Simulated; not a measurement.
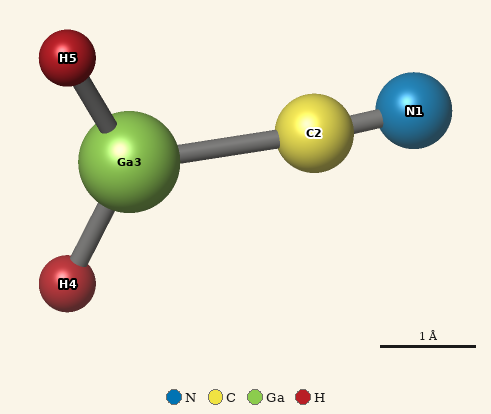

Fig. 1: The structure as given in the input (ball-and-stick view, seen at a tilt; atoms are numbered from 1 in the order of the input). Sticks mark near contacts.

**Two runs on CH2GaN**

System: CH2GaN, SMILES N#[C][GaH2].
Method of the first run: RHF/def2-TZVP.

Text and figures count atoms from 1; the logs count them from 0 in places.

### The input, the first run
```yaml
crystal:
  periodic: [false, false, false]
  atoms:
    - { symbol: "N", position_ang: [1.747842, -1.097471, 1.257902] }
    - { symbol: C, position_ang: [0.890772, -0.562662, 0.730744] }
    - { symbol: Ga, position_ang: [-0.528594, 0.320755, -0.417209] }
    - { symbol: H, position_ang: [-1.741458, -0.57855, -0.801887] }
    - { symbol: H, position_ang: [-0.247671, 1.799829, -0.818712] }
basis:
  gaussian: { orbitals: def2-TZVP }
hamiltonian:
  xc: hf
output:
  forces: true
```

Command:
```bash
dft run input.yaml --threads 1 --pin off --max-ram 2560MiB --backend cpu --events-out ev --progress --plain --runs-dir out
```

Hardware: 1 thread of Arm Neoverse V2, 112 GiB of memory available, shared host.

### Output (the first run)
```
Engine: dft, aarch64-unknown-linux-gnu
Functional definition: HF
  exchange = exact_x
  correlation = 0
985 factors; their error is unknown
mean field evaluation 1: about -54874.9539 eV, gradient 3.3e1 eV
mean field evaluation 2: about -54876.4776 eV, gradient 2.6e1 eV
mean field evaluation 4: about -54877.7918 eV, gradient 1.3e0 eV
mean field evaluation 8: about -54877.7977 eV, gradient 1.5e-1 eV
mean field evaluation 16: about -54875.8011 eV, gradient 3.3e1 eV
mean field -54878.64014051 eV, -2016.7528270855 hartree, gradient 1.9e-5 eV, S^2 0.000000; 0 other end points of the search recorded, 0 dependent functions left out
the calculation of the forces begins
reference -54878.64014051 eV, -2016.7528270855 hartree; 23, 23 occupied and 99, 99 virtual orbitals, 985 factors
Total energy: -54878.64014051 eV, -2016.7528270855 hartree
Atom 0 at     1.747842    -1.097471     1.257902 Å, force    -0.816906     0.510712    -0.388810 eV/Å
Atom 1 at     0.890772    -0.562662     0.730744 Å, force     0.343106    -0.216296    -0.054693 eV/Å
Atom 2 at    -0.528594     0.320755    -0.417209 Å, force     0.475819    -0.295776     0.419789 eV/Å
Atom 3 at    -1.741458    -0.578550    -0.801887 Å, force     0.005036     0.010373     0.011765 eV/Å
Atom 4 at    -0.247671     1.799829    -0.818712 Å, force    -0.007056    -0.009013     0.011949 eV/Å
Dipole moment:    -0.662780     0.413037    -0.472757 e Å
```

For the second run the input was changed thus:
```diff
-    - { symbol: "N", position_ang: [1.747842, -1.097471, 1.257902] }
-    - { symbol: C, position_ang: [0.890772, -0.562662, 0.730744] }
-    - { symbol: Ga, position_ang: [-0.528594, 0.320755, -0.417209] }
-    - { symbol: H, position_ang: [-1.741458, -0.57855, -0.801887] }
-    - { symbol: H, position_ang: [-0.247671, 1.799829, -0.818712] }
+    - { symbol: "N", position_ang: [1.967332, -1.234914, 1.294442] }
+    - { symbol: C, position_ang: [0.959436, -0.60411, 1.010634] }
+    - { symbol: Ga, position_ang: [-0.586315, 0.356651, -0.470171] }
+    - { symbol: H, position_ang: [-1.700912, -0.652149, -0.891311] }
+    - { symbol: H, position_ang: [-0.163846, 1.794271, -0.908802] }
```

Predict how the results change.

With the same method and basis, the second run lies 26.9 kcal/mol higher. The largest force goes from 1.039 to 9.476 eV/Å.

### Output (the second run)
```
Engine: dft, aarch64-unknown-linux-gnu
Functional definition: HF
  exchange = exact_x
  correlation = 0
985 factors; their error is unknown
mean field evaluation 1: about -54873.4010 eV, gradient 3.4e1 eV
mean field evaluation 2: about -54874.6301 eV, gradient 3.1e1 eV
mean field evaluation 4: about -54876.6209 eV, gradient 1.8e0 eV
mean field evaluation 8: about -54876.6315 eV, gradient 8.2e-2 eV
mean field -54877.47405322 eV, -2016.7099741679 hartree, gradient 2.0e-5 eV, S^2 0.000000; 0 other end points of the search recorded, 0 dependent functions left out
the calculation of the forces begins
reference -54877.47405322 eV, -2016.7099741679 hartree; 23, 23 occupied and 99, 99 virtual orbitals, 985 factors
Total energy: -54877.47405322 eV, -2016.7099741679 hartree
Atom 0 at     1.967332    -1.234914     1.294442 Å, force    -7.855947     4.918174    -1.974289 eV/Å
Atom 1 at     0.959436    -0.604110     1.010634 Å, force     6.157463    -3.862864     0.250132 eV/Å
Atom 2 at    -0.586315     0.356651    -0.470171 Å, force     1.668640    -1.037244     1.426711 eV/Å
Atom 3 at    -1.700912    -0.652149    -0.891311 Å, force     0.111100     0.144507     0.147370 eV/Å
Atom 4 at    -0.163846     1.794271    -0.908802 Å, force    -0.081256    -0.162573     0.150076 eV/Å
Dipole moment:    -0.998975     0.622700    -0.683425 e Å
```

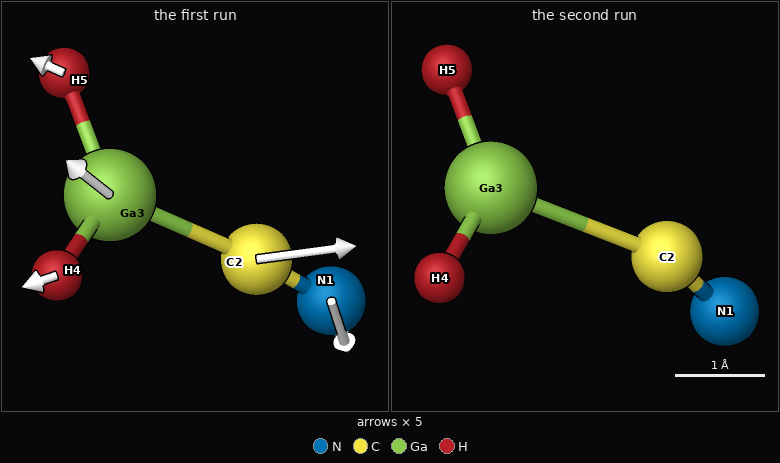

Fig. 2: The two input geometries at one scale (ball-and-stick view, seen at a tilt). The white arrows on the first give the shifts of the atoms after the best rigid fit, magnified 5 times. C2 moves most after the best rigid fit: 0.24 Å. By element the largest moves are C 0.24 Å, N 0.21 Å, Ga 0.17 Å, H 0.09 Å. Among the contacts that change: C2–Ga3 2.028 → 2.346 Å, N1–C2 1.140 → 1.222 Å.

### The two runs side by side

| quantity | the first run | the second run |
| --- | --- | --- |
| outcome | converged | converged |
| total energy (hartree) | −2016.752827 | −2016.709974 |
| largest force (eV/Å) | 1.039 | 9.476 |
| basis functions | 122 | 122 |
| wall time (shared host) | 1.9 s | 1.9 s |
